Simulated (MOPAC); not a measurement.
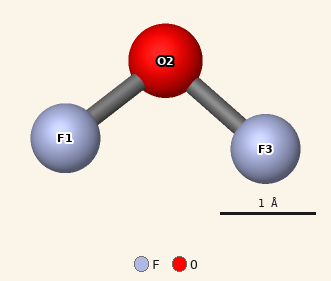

Figure 1. The input geometry (ball-and-stick view, seen at a tilt; atoms are numbered from 1 in the order of the input). Bond lengths as drawn: F–O 1.41 Å.

# Frequency calculation of OF₂

The run: frequency calculation of OF₂ (oxygen difluoride). Method and program: PM6-D3H4, closed shell, dispersion D3H4 (MOPAC 23.2.5).

The geometry was optimised with PM6-D3H4.

### Log
```
MOPAC v23.2.5
PM6-D3H4 CALCULATION RESULTS

 *  PM6-D3H4   - CORRECT DISPERSION AND HYDROGEN BOND TERMS USING THE D3H4 METHOD
 *  FORCE      - FORCE CALCULATION SPECIFIED
 *  THREADS=1  - MULTI-THREADING NOT USED
 *  AUX        - OUTPUT AUXILIARY INFORMATION
 *  THERMO     - THERMODYNAMIC QUANTITIES TO BE CALCULATED
FORCE THERMO(298,398,100) PM6-D3H4 THREADS=1 AUX(PRECISION=6)
 frequencies of F2O

   ATOM   CHEMICAL          X               Y               Z
  NUMBER   SYMBOL      (ANGSTROMS)     (ANGSTROMS)     (ANGSTROMS)

     1       F          0.93614400  *  -0.36166000  *   0.47098100  *
     2       O         -0.00675400  *   0.61323100  *   0.06978200  *
     3       F         -0.93497500  *  -0.25997300  *  -0.54357100  *

          CARTESIAN COORDINATES

    NO.       ATOM           X           Y           Z

     1         F          0.9361     -0.3617      0.4710
     2         O         -0.0068      0.6132      0.0698
     3         F         -0.9350     -0.2600     -0.5436

           Empirical Formula: O F2  =     3 atoms

      MOLECULAR POINT GROUP   :   C2v

      RHF CALCULATION, NO. OF DOUBLY OCCUPIED LEVELS = 10

          HEAT OF FORMATION =       4.254563 KCALS/MOLE

          CARTESIAN COORDINATE DERIVATIVES

   NUMBER  ATOM         X            Y            Z

     1       F      0.006723    -0.002275     0.000000
     2       O     -0.002219     0.052197     0.000000
     3       F     -0.004504    -0.049922     0.000000

 DIPOLE           X         Y         Z       TOTAL
 POINT-CHG.    -0.409     0.468     0.000     0.622
 HYBRID         0.006    -0.007    -0.000     0.009
 SUM           -0.403     0.461    -0.000     0.612

          GRADIENT NORM =   0.07275

          MOLECULAR WEIGHT =   54.00

          ROTATIONAL CONSTANTS IN CM(-1)

          A =    1.73064320   B =    0.39082524   C =    0.31882588

           PRINCIPAL MOMENTS OF INERTIA IN UNITS OF 10**(-40)*GRAM-CM**2

          A =       16.1748   B =       71.6247   C =       87.7995

          ORIENTATION OF MOLECULE IN FORCE CALCULATION

    NO.       ATOM         X         Y         Z

     1          F      -0.9839   -0.4931    0.0000
     2          O       0.4305   -0.4931    0.0000
     3          F       0.6214    0.9083    0.0000

    FIRST DERIVATIVES WILL BE USED IN THE CALCULATION OF SECOND DERIVATIVES

          ESTIMATED TIME TO COMPLETE CALCULATION =        0.14 SECONDS

    FOR POINT-GROUP C2v  THERE ARE   4 UNIQUE SYMMETRY FUNCTIONS.

 STEP:   1 TIME =     0.00 SECS, INTEGRAL =      0.00 TIME LEFT: 172800.00
 STEP:   2 TIME =     0.01 SECS, INTEGRAL =      0.01 TIME LEFT: 172799.99
 STEP:   3 TIME =     0.00 SECS, INTEGRAL =      0.01 TIME LEFT: 172799.99
 STEP:   4 TIME =     0.01 SECS, INTEGRAL =      0.02 TIME LEFT: 172799.98
 STEP:   5 TIME =     0.00 SECS, INTEGRAL =      0.02 TIME LEFT: 172799.98
 STEP:   6 TIME =     0.01 SECS, INTEGRAL =      0.02 TIME LEFT: 172799.98
 STEP:   7                       INTEGRAL =      0.02 TIME LEFT: 172799.98
 STEP:   8                       INTEGRAL =      0.02 TIME LEFT: 172799.98
 STEP:   9                       INTEGRAL =      0.02 TIME LEFT: 172799.98

(To convert to Hartree/Bohr^2, multiply by (10^(-21) x N x a0^2)/(4.184 x 627.51) =  0.0642)

           FORCE MATRIX IN MILLIDYNES/ANGSTROM

                  F  1       O  2       F  3
 ------------------------------------------
     F    1   6.603975
     O    2   6.080059   9.192147
     F    3   1.225234   6.083305   6.603975

          HEAT OF FORMATION =       4.254563 KCALS/MOLE

          ZERO POINT ENERGY       3.842 KCAL/MOL

           NORMAL COORDINATE ANALYSIS (Total motion = 1 Angstrom)

   Root No.       1         2         3

                 1 A1      1 B2      2 A1

                 470.1    1097.3    1120.2

           1   -0.1853   -0.2639    0.2789
           2   -0.3136    0.0000   -0.0036
           3    0.0000    0.0000   -0.0000
           4   -0.1786    0.3557   -0.2907
           5    0.2046    0.3105    0.3330
           6   -0.0000   -0.0000   -0.0000
           7    0.3357   -0.0356   -0.0341
           8    0.1413   -0.2615   -0.2769
           9   -0.0000    0.0000    0.0000

           MASS-WEIGHTED COORDINATE ANALYSIS (NORMAL COORDINATES)

   Root No.       1         2         3

                 1 A1      1 B2      2 A1

                 470.1    1097.3    1120.2

           1   -0.3238   -0.4615    0.4929
           2   -0.5480    0.0000   -0.0064
           3    0.0000    0.0000   -0.0000
           4   -0.2864    0.5708   -0.4715
           5    0.3281    0.4983    0.5401
           6   -0.0000   -0.0000   -0.0000
           7    0.5867   -0.0623   -0.0602
           8    0.2469   -0.4573   -0.4893
           9   -0.0000    0.0000    0.0000

          DESCRIPTION OF VIBRATIONS

 VIBRATION          1    1A1         ATOM PAIR     ENERGY CONTRIBUTION    RADIAL
 FREQUENCY           470.13         F 1 -- F 3         +49.6% (110.0%)    100.0%
 TRANSITION DIPOLE   0.0549         O 2 -- F 3         +25.2% ( 78.4%)      0.2%
 TRAVEL (Ang.)       0.1451         F 1 -- O 2         +25.2% ( 78.4%)      0.2%
 REDUCED MASS        6.8129
 EFFECTIVE MASS     18.4828
 FORCE CONSTANT      0.8872

 VIBRATION          2    1B2         ATOM PAIR     ENERGY CONTRIBUTION    RADIAL
 FREQUENCY          1097.34         O 2 -- F 3         +44.1% ( 82.3%)     81.1%
 TRANSITION DIPOLE   0.4164         F 1 -- O 2         +44.1% ( 82.3%)     81.1%
 TRAVEL (Ang.)       0.0937         F 1 -- F 3         +11.8% ( 42.6%)      0.0%
 REDUCED MASS        6.9959
 EFFECTIVE MASS     17.2448
 FORCE CONSTANT      4.9633

 VIBRATION          3    2A1         ATOM PAIR     ENERGY CONTRIBUTION    RADIAL
 FREQUENCY          1120.23         O 2 -- F 3         +41.6% ( 79.2%)     75.7%
 TRANSITION DIPOLE   0.8785         F 1 -- O 2         +41.6% ( 79.2%)     75.7%
 TRAVEL (Ang.)       0.0964         F 1 -- F 3         +16.8% ( 50.3%)    100.0%
 REDUCED MASS        6.4706
 EFFECTIVE MASS     17.4271
 FORCE CONSTANT      4.7842

      SYMMETRY NUMBER FOR POINT-GROUP C2v =  2

          SYSTEM IS A GROUND STATE

 frequencies of F2O

          MOLECULE IS NOT LINEAR

          THERE ARE  3 GENUINE VIBRATIONS IN THIS SYSTEM
          THIS THERMODYNAMICS CALCULATION IS LIMITED TO
          MOLECULES WHICH HAVE NO INTERNAL ROTATIONS

                    CALCULATED THERMODYNAMIC PROPERTIES
                                          *
   TEMP. (K)   PARTITION FUNCTION   H.O.F.    ENTHALPY  HEAT CAPACITY ENTROPY
                                   KCAL/MOL   CAL/MOLE    CAL/K/MOL  CAL/K/MOL

 298.00  VIB.     0.1126D+01                   185.0729     1.8602     0.8567
         ROT.     0.5689D+04                   888.2803     2.9808    20.1626
         INT.     0.6405D+04                  1073.3532     4.8410    21.0193
         TRA.     0.3836D+27                  1480.4672     4.9680    37.8788
         TOT.                        4.255    2553.8204     9.8090    58.8981

 298.00  VIB.     0.1126D+01                   185.0729     1.8602     0.8567
         ROT.     0.5689D+04                   888.2803     2.9808    20.1626
         INT.     0.6405D+04                  1073.3532     4.8410    21.0193
         TRA.     0.3836D+27                  1480.4672     4.9680    37.8788
         TOT.                        4.255    2553.8204     9.8090    58.8981

 398.00  VIB.     0.1269D+01                   417.9732     2.7742     1.5242
         ROT.     0.8780D+04                  1186.3609     2.9808    21.0251
         INT.     0.1115D+05                  1604.3342     5.7550    22.5493
         TRA.     0.5921D+27                  1977.2682     4.9680    39.3164
         TOT.                        5.282    3581.6024    10.7230    61.8657

   *: NOTE: HEATS OF FORMATION ARE RELATIVE TO THE
            ELEMENTS IN THEIR STANDARD STATE AT 298K
              (=  Standard Enthalpy of Formation).

            Hvib:  Zero-point energy is not included.
                   frequencies of less than zero cm-1 are not included.
            Hrot = (3/2)RT
            Htra = (3/2)RT + pV = (5/2)RT

            Heat capacity is Cp, not Cv

           FORCE CONSTANT IN CARTESIAN COORDINATES (Millidynes/A)

    ATOM   CHEMICAL       X               Y               Z
   NUMBER   SYMBOL  FORCE CONSTANT  FORCE CONSTANT  FORCE CONSTANT

      1       F        6.542522        0.755659        0.006882
      2       O        6.501105        6.494343        0.011023
      3       F        0.965907        6.332274        0.006882

 *                    *
 * JOB ENDED NORMALLY *
 *                    *

 TOTAL JOB TIME:             0.04 SECONDS

 == MOPAC DONE ==
```

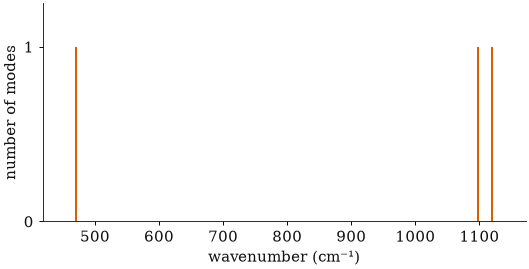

Figure 2. Harmonic vibrational wavenumbers from the force constants; neighbouring modes closer than 3 cm⁻¹ are counted in one stick. 3 modes from 470 to 1120 cm⁻¹, none imaginary.

This output came from the following input.

### Input (input.mop)
```
FORCE THERMO(298,398,100) PM6-D3H4 THREADS=1 AUX(PRECISION=6)
frequencies of F2O

F      0.936144 1    -0.361660 1     0.470981 1
O     -0.006754 1     0.613231 1     0.069782 1
F     -0.934975 1    -0.259973 1    -0.543571 1
```

Launch command:
```bash
mopac input.mop
```

### Summary

- outcome: converged
- heat of formation: 4.25 kcal/mol
- basis functions: 12
- zero-point energy: 0.006123 hartree
- wavenumbers, lowest and highest: 470 and 1120 cm⁻¹
- hardware: 1 thread of Arm Neoverse N1, 98 GiB of memory available, shared host
- peak memory: 0.08 GiB

### Notes

MOPAC's energies along a path are heats of formation.
